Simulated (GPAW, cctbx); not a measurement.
## Bonding in Mn2SbP as X-rays see it

Question: by how much does bonding change the X-ray structure factors of Mn2SbP, how firmly does DFT give the change, and what does a routine refinement make of it?

The start was made by putting kin elements into a known structure type; the compound need not exist, or be stable, in this form. All numbers below are calculated.

## 1. Find the equilibrium geometry

The density hangs on the geometry, so cell and atoms are relaxed first, with the symmetry held. The cutoff is set higher than for the density because stress converges slowly with plane waves.

Settings: GPAW 26.7.0, PBE, 570 eV, 6×6×3 k-points (along the axes of the calculation cell), Fermi–Dirac width 0.1 eV, spin-polarised, BFGS to 0.03 eV/Å.

```text
cell
1.0
     3.903000000    0.000000000    0.000000000
    -1.951500000    3.380097151    0.000000000
     0.000000000    0.000000000    5.838000000
Sb Mn P
1 2 1
Direct
0.000000000 0.000000000 0.000000000
0.666666667 0.333333333 0.262900000
0.666666667 0.333333333 0.737100000
0.333333333 0.666666667 0.500000000
```

```console
$ OMP_NUM_THREADS=1 mpirun -n 4 gpaw python run.py > gpaw.log
```

```text
BFGS:    0      -29.309580        0.876944
BFGS:    1      -29.353381        0.836226
BFGS:    2      -29.679942        0.646095
BFGS:    3      -29.700011        0.647814
...
BFGS:    9      -29.808959        0.326502
BFGS:   10      -29.816572        0.116932
BFGS:   11      -29.817508        0.020584
cell  3.5352 3.5352 5.9709  90.00 90.00 120.00
volume 64.625 A^3, largest force 0.020 eV/A, largest stress 0.03 GPa
```

The cell moved far, while the k-mesh and basis were chosen for the start, so the final shape may be somewhat biased.

After 11 steps the volume has changed by -16.1 % and the energy by -0.508 eV; the largest stress left is 0.03 GPa. It took 2 min on 4 cores of Intel(R) Xeon(R) Platinum 8488C (Sapphire Rapids) (shared host), peak memory 1 GiB.

Relaxed structure: P-6m2 (no. 187), a = 3.5352 Å, b = 3.5352 Å, c = 5.9709 Å, α = 90.00°, β = 90.00°, γ = 120.00°.

```csv
atom,mult.,x,y,z
Sb1,1,0,0,0
Mn1,2,2/3,1/3,0.2889
P1,1,1/3,2/3,1/2
```

## 2. Density and charge transfer

X-rays see the whole electron density, so the PAW density is rebuilt with its core regions. Subtracting spherical free atoms from the same code cancels the cores and leaves the deformation density Δρ, the part due to bonding.

Settings: PBE, 450 eV, 8×8×4 k-points (along the axes of the calculation cell), Fermi–Dirac width 0.1 eV, spin-polarised; primitive cell of 4 atoms.

```console
$ OMP_NUM_THREADS=1 mpirun -n 4 gpaw python run.py > gpaw.log
```

```text
|iter:   1|       0s |  -29.676532 | +0.44 |       |  +8.0123|
|iter:   2|       1s |  -29.533488 | -1.43 | -1.04 |  +7.8941|
|iter:   3|       3s |  -29.461808 | -1.84 | -1.10 |  +7.1233|
...
|iter:   9|      10s |  -29.713721c| -5.77 | -3.30 |  +4.8131|
|iter:  10|      11s |  -29.713709c| -6.62 | -3.69 |  +4.8154|
|iter:  11|      12s |  -29.713706c| -7.47c| -4.38c|  +4.8155|
```

```text
grid (36, 36, 60)  electrons 116.000  moved by bonding 0.698 e
deformation density beyond 0.5 A of the nuclei: max 0.276, min -0.146 e/A^3
atom        x       y       z   Voronoi charge  moment
Sb1    0.0000  0.0000  0.0000      0.142      -0.09
Mn2    0.6667  0.3333  0.2889     -0.077       2.44
Mn3    0.6667  0.3333  0.7111     -0.077       2.44
P 4    0.3333  0.6667  0.5000      0.012      -0.09
mean inner potential of superposed free atoms 22.805 V
total magnetic moment 4.815 muB
```

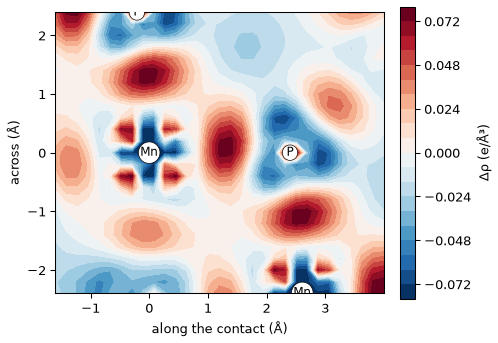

Deformation density in a plane through the shortest contact of the Mn atom at the origin; red gains electrons, blue loses them.

Mn gains most (-0.08 e) and Sb loses most (+0.14 e), which isn't the order of electronegativity: valence and coordination count too, and Voronoi cells cut space at the midplane whatever the atoms' sizes. Such charges fall far short of formal ones, since overlapping free atoms already put density on their neighbours. Along the shortest contact from the Mn atom at the map's origin, Mn–P at 2.40 Å, Δρ is +0.08 e/Å³ at the midpoint and highest, +0.08, 1.32 Å from Mn (points within 0.5 Å of a nucleus left out): a modest build-up. At the midpoints of other shortest contacts it is +0.06 (Mn–Mn, 2.52 Å) and +0.04 (Sb–Mn, 2.67 Å) e/Å³. Point values carry grid noise of about 0.01 e/Å³. The cell's moment is 4.82 μB; the largest inside an atomic sphere is 2.44 μB. The run needed 11 iterations, 21 s.

## 3. From the density to structure factors

The Fourier components of Δρ, added to those of the free atoms, give the static X-ray structure factors; the Mott–Bethe relation turns them into the Fourier components V of the potential that fast electrons feel.

```text
static structure factors of the conventional cell: F in electrons, V (Mott-Bethe) in volts
   h  k  l      d  |F| table  |F| free   |F| DFT   change   |V| free  |V| DFT  change %
   0  0  1  5.9709    23.366    23.353    23.191   -0.162     1.362    1.772     30.1
   1  0  0  3.0616    30.722    30.676    30.758    0.082     3.417    3.294     -3.6
   0  0  2  2.9855    18.538    18.656    18.541   -0.114     2.029    2.101      3.6
   1  0  1  2.7243    52.066    52.077    52.166    0.090     6.615    6.568     -0.7
   1  0  2  2.1374    61.402    61.251    61.123   -0.128     7.183    7.226      0.6
   0  0  3  1.9903    51.924    51.783    51.627   -0.156     4.974    5.017      0.9
   1  1  0  1.7676    77.825    77.666    77.562   -0.104     8.495    8.518      0.3
   1  1  1  1.6949    19.327    19.345    19.381    0.036     0.926    0.919     -0.8
   1  0  3  1.6687    38.956    38.932    38.840   -0.092     4.056    4.075      0.5
   2  0  0  1.5308    24.068    24.022    24.099    0.077     2.007    2.001     -0.3
   1  1  2  1.5210    15.900    15.964    15.910   -0.053     0.968    0.977      0.9
   0  0  4  1.4927    58.421    58.348    58.266   -0.082     5.621    5.634      0.2
   2  0  1  1.4828    41.283    41.251    41.111   -0.140     3.644    3.666      0.6
   2  0  2  1.3622    49.297    49.238    49.357    0.119     4.496    4.481     -0.3
```

The largest X-ray change is -0.16 e on 001, 0.7 % of |F|. For electrons V goes as (Z − F)/g², so a change of F counts against Z − F, which is small at low angle and wherever the atoms' terms cancel: |V| of 001 moves by +30.1 % (1.36 to 1.77 V) against -0.7 % in |F|. The last three rows still change by up to 0.14 e; the table stops while the angles are still low. The tabulated Hartree–Fock atoms differ from the free DFT atoms by up to 0.16 e, so the choice of reference atom matters too.

## 4. Which functional?

The same geometry is run with other functionals, to see whether the bonding signal is larger than the spread between approximations. Free atoms are LDA for LDA and PBE otherwise; meta-GGAs and hybrids keep PBE cores. Any other changed setting is in the row's label.

| run | ΔF 001 (e) | ΔF 003 (e) | ΔF 102 (e) | q(Mn) (e) | moved (e) | time |
| --- | --- | --- | --- | --- | --- | --- |
| PBE | -0.162 | -0.156 | -0.128 | -0.077 | 0.698 | 21 s |
| LDA | -0.165 | -0.140 | -0.120 | -0.091 | 0.698 | 20 s |
| r2SCAN | -0.146 | -0.174 | -0.130 | -0.017 | 0.734 | 50 s |
| PBE 150 eV (unsound) | -0.159 | -0.283 | -0.231 | -0.084 | 0.922 | 10 s |

At the base's settings ΔF(001) spans -0.165 to -0.146 e, a spread of 12 % of the PBE value; over the three listed reflections the spread is at most 22 %, so sign and size hold across the functionals. The magnetic state differs between the runs (cell moments PBE 4.82, LDA 4.53, r2SCAN 5.94 μB), and that enters the spread. The run marked unsound (cutoff far too low) misses ΔF(001) by 0.003 e. Times are from shared hosts.

## 5. What a spherical-atom refinement makes of it

Routine crystallography fits spherical atoms. To see the bias, intensities are simulated from tabulated atoms plus the DFT change ΔF, so that bonding alone can misfit (2960 reflections of the full sphere, merged to the counts below, to 0.45 Å, 1.5 % proportional noise plus counting noise, assumed isotropic U as listed, Δρ smeared by the mean U) and refined with cctbx over different ranges.

| range | data | R1 | GooF | U Sb1 (true 0.007) | U Mn1 (true 0.0091) | U P1 (true 0.0106) | largest shift (Å) | Δρ max, min (e/Å³) |
| --- | --- | --- | --- | --- | --- | --- | --- | --- |
| all data | 337 | 0.0040 | 0.99 | 0.0070 | 0.0091 | 0.0106 | 0.0002 | 0.19, -0.21 |
| low resolution, d > 0.84 | 67 | 0.0035 | 1.05 | 0.0069 | 0.0090 | 0.0105 | 0.0005 | 0.11, -0.11 |
| high order, d < 0.75 | 249 | 0.0043 | 0.97 | 0.0070 | 0.0091 | 0.0107 | 0.0002 | 0.13, -0.11 |
| occupancies free, d > 0.7 | 104 | 0.0036 | 1.04 | 0.0070 | 0.0092 | 0.0105 | 0.0003 | 0.16, -0.17 |

With all data GooF is 0.99, so at this noise the bonding hardly shows; the top residual peak, near noise level, lies 1.21 Å from Mn and 1.46 Å from Sb, between them. No U is off by more than 3 s.u. at low resolution. With Sb1 held at 1 and the scale free, the other occupancies refine to Mn1 1.003(0.002) and P1 0.998(0.005), within three s.u. of full.

## 6. Answer

Bonding moves 0.70 e in the primitive cell of Mn2SbP and changes the structure factors of the conventional cell in the table above by at most 0.16 e (001, 0.7 %). The shortest bond, Mn–P, has Δρ = +0.08 e/Å³ at its midpoint. At the base's settings ΔF(001) spans -0.165 to -0.146 e, a spread of 12 % of the PBE value; over the three listed reflections the spread is at most 22 %, so sign and size hold across the functionals. With all data GooF is 0.99, so at this noise the bonding hardly shows. Limits: static density, frozen cores, no spin–orbit coupling; a ferromagnetic start is the only order tried, and the real ground state may be antiferromagnetic or insulating.

[Outputs are excerpts: Python notices, other lines and further rows are left out; steps that failed or that the build refused (PBEsol, TPSS) are not shown.]

[Logs are printed without paths, hosts, clocks, repeated set-up lines and the standing remarks that a program may print on its own settings, such as how far it seeks lower states.]
